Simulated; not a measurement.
# Relaxation around Mg on the Cd site in CdSe

Mg on the Cd site in CdSe, a crystal with space group P6₃mc: neutral, in a supercell of 72 atoms whose total spin moment was set to 2 μB. The atoms were relaxed with PBE.

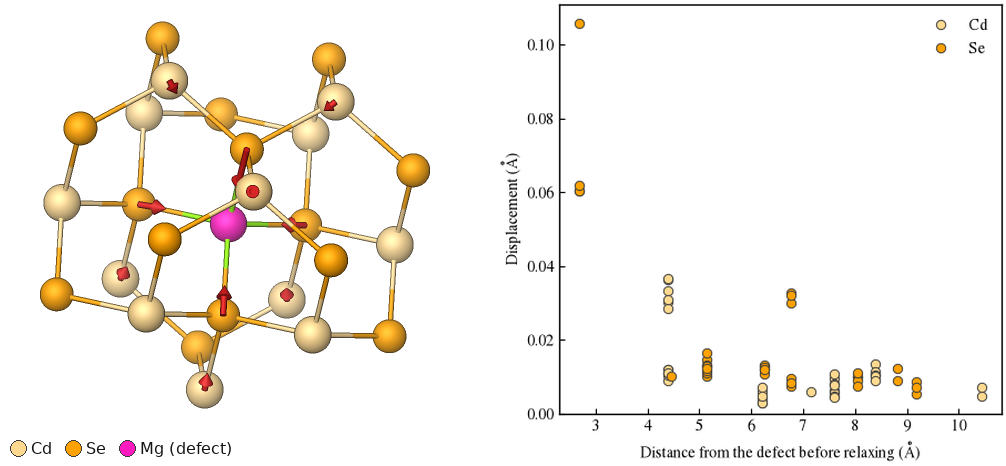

Left: the surroundings of the defect before relaxing, with arrows 14 times as long as the displacements. Right: how far each other atom moves.

The nearest neighbours of the Mg atom are four Se. Their distance from it shrinks from 2.68 to 2.61 Å on average. The largest displacement of another atom is 0.11 Å; beyond 6.6 Å, half the shortest distance between a defect and its periodic image, no atom moves by more than 0.04 Å.

The run (relaxation of atoms, PBE, spin-polarised, MgCd35Se36, 72 atoms, k-mesh 1×1×1, cutoff 420 eV) took 8 min on 4 threads of Arm Neoverse V1, shared host.
